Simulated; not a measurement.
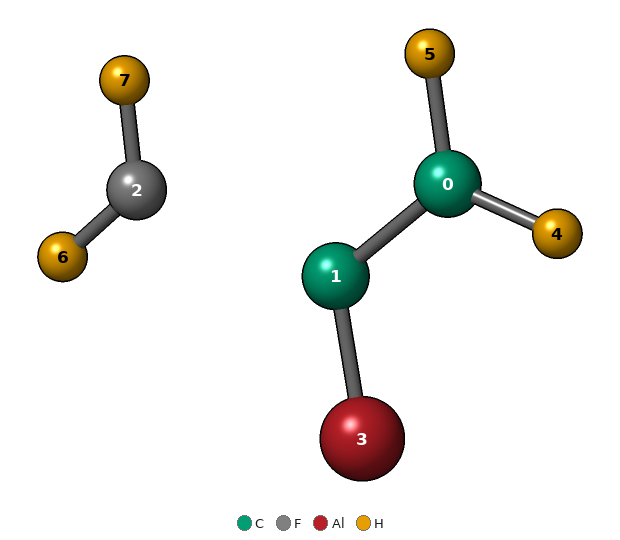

The picture shows the input geometry. Atoms are numbered from 0, in the order of the input.

Input file:

```yaml
crystal:
  periodic: [false, false, false]
  atoms:
    - {symbol: C, position_ang: [0.577731, 1.001905, 0.819698]}
    - {symbol: C, position_ang: [-0.053583, 0.568225, -0.267546]}
    - {symbol: F, position_ang: [-0.499121, -1.313748, -0.577845]}
    - {symbol: Al, position_ang: [-0.401744, 1.489099, -1.204009]}
    - {symbol: H, position_ang: [0.817104, 2.049819, 0.974944]}
    - {symbol: H, position_ang: [0.867147, 0.290061, 1.583031]}
    - {symbol: H, position_ang: [-0.932272, -1.575062, -1.334281]}
    - {symbol: H, position_ang: [-0.244354, -1.890542, 0.078281]}
basis:
  gaussian: {orbitals: def2-SVP}
hamiltonian: {xc: pbe, dispersion: d4}
relax: {f_tol: 0.03, max_steps: 250}
```

Command:

```sh
dft run in.yaml --threads 2 --pin off --events-out ev --progress --plain --max-ram 4352MiB
```

Output (its end):

```
889 factors; their error is unknown
mean field -11434.79939436 eV, -420.2211269573 hartree, gradient 1.4e-5 eV, S^2 0.000000; 1 other end points of the search recorded, 0 dependent functions left out
the calculation of the forces begins
reference -11434.79943091 eV, -420.2211283004 hartree; 19, 19 occupied and 61, 61 virtual orbitals, 889 factors
Total energy: -11434.91641271 eV, -420.2254273024 hartree
Atom 0 at     0.889369     1.559431     1.087483 Å, force    -0.003953    -0.000530     0.007367 eV/Å
Atom 1 at     0.475340     0.602085     0.266574 Å, force    -0.008123    -0.010854    -0.012609 eV/Å
Atom 2 at    -1.237190    -2.085422    -0.181871 Å, force     0.012539     0.009820    -0.023046 eV/Å
Atom 3 at    -0.854127    -0.131776    -0.821304 Å, force     0.002242     0.002600     0.010889 eV/Å
Atom 4 at     0.280080     2.421045     1.426849 Å, force    -0.000488     0.005244    -0.001064 eV/Å
Atom 5 at     1.923522     1.532116     1.493543 Å, force     0.006537     0.001603     0.001523 eV/Å
Atom 6 at    -0.492545    -1.102664    -2.111198 Å, force     0.000882     0.000117    -0.002327 eV/Å
Atom 7 at    -0.853542    -2.175058    -1.087803 Å, force    -0.009636    -0.008001     0.019267 eV/Å
Dipole moment:    -0.120450    -0.138688    -0.065023 e Å
```

The run behind this (8 atoms in its input) took 55 s on 2 threads of Arm Neoverse V1. The host was shared, so the time is rough. The program was a development build.
